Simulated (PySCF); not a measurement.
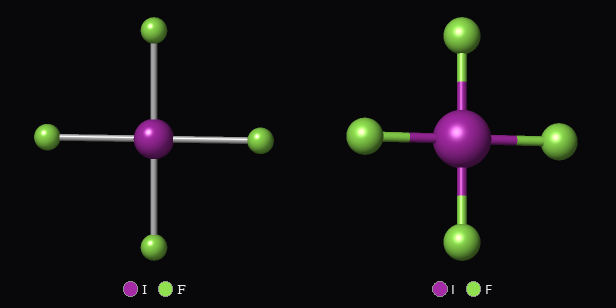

Two views of one molecule.

Charge −1, singlet.

Question: Count the atoms of each element.

Answer: IF4(-), 5 atoms: 1 iodine and 4 fluorine.

Question: Count the bonded pairs by element.

Answer: 4 F–I. Sticks follow a distance rule.

More results for the same structure follow; atom numbers are the same in all pictures, views and colours differ. The geometry was computed by an optimisation with PBE0/def2-SVPD with core potentials.

### Shape

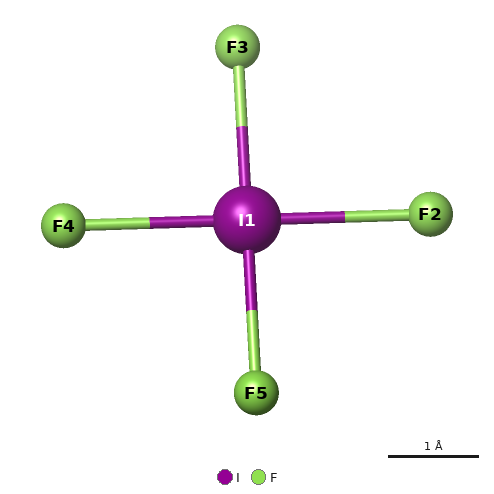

Atoms carry their numbers in the input.

List the bonds and their lengths.

| bond | length (Å) |
| --- | --- |
| I1–F2 | 2.052 |
| I1–F3 | 2.052 |
| I1–F4 | 2.052 |
| I1–F5 | 2.052 |

### Thermal motion

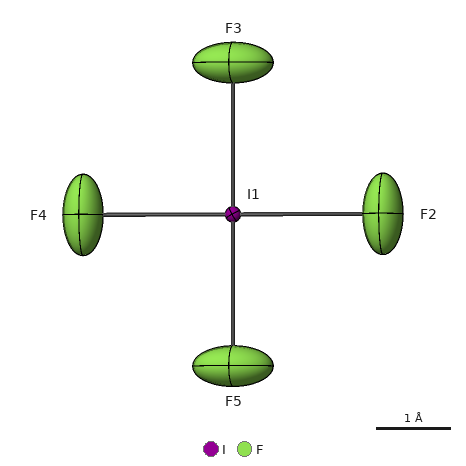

Displacement ellipsoids at the 50 % level, enlarged 3 times, from the internal vibrations of the free molecule (harmonic, no overall translation or rotation; no half-axis is drawn under 0.075 Å). Vibrations computed with RKS-based PBE0, I def2-SVPD with ECP28, F def2-SVPD; scalar-relativistic core potentials; density fitting (PySCF 2.14.0). Temperature: 400 K.

Question: Which atom has the largest mean-square displacement?

Answer: F2, F3, F4, F5, with U_eq = 0.0079 Å².

Give the displacement parameters, one line for each set of equivalent atoms.

```tsv
atom	U_eq (Å²)	rms amplitudes (Å)
I1	0.00047	0.020, 0.022, 0.022
F2, F3, F4, F5	0.0079	0.059, 0.080, 0.118
```

### Charges

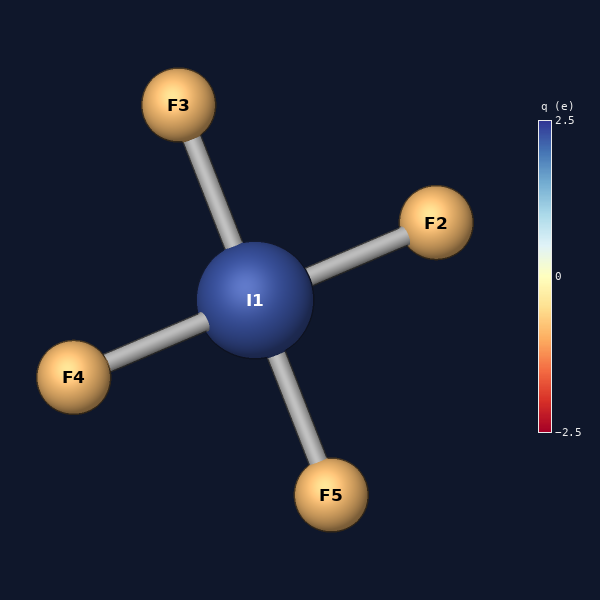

Atoms are coloured by their atomic polar tensor charges. Method: RKS-based PBE0, I def2-SVPD with ECP28, F def2-SVPD; scalar-relativistic core potentials; density fitting (PySCF 2.14.0).

Give the atomic polar tensor charges atom by atom.

```tsv
atom	value (e)
I1	2.26
F2	−0.82
F3	−0.82
F4	−0.82
F5	−0.82
```

### Electronic properties

Properties computed with RKS-based PBE0, I def2-SVPD with ECP28, F def2-SVPD; scalar-relativistic core potentials; density fitting (PySCF 2.14.0).

Question: What is the ideal-gas entropy at 298 K (rigid rotor, harmonic)?

Answer: 334.4 J/(mol K).

Question: Estimate the HOMO energy (Kohn–Sham orbital).

Answer: −3.13 eV.

Question: Give the mean static polarisability at this level.

Answer: 54.1 bohr³.

Question: What is the harmonic zero-point energy?

Answer: 17.0 kJ/mol.

The PySCF run behind this (5 atoms in its input) took 22 s of wall time on 4 threads (processor not recorded).
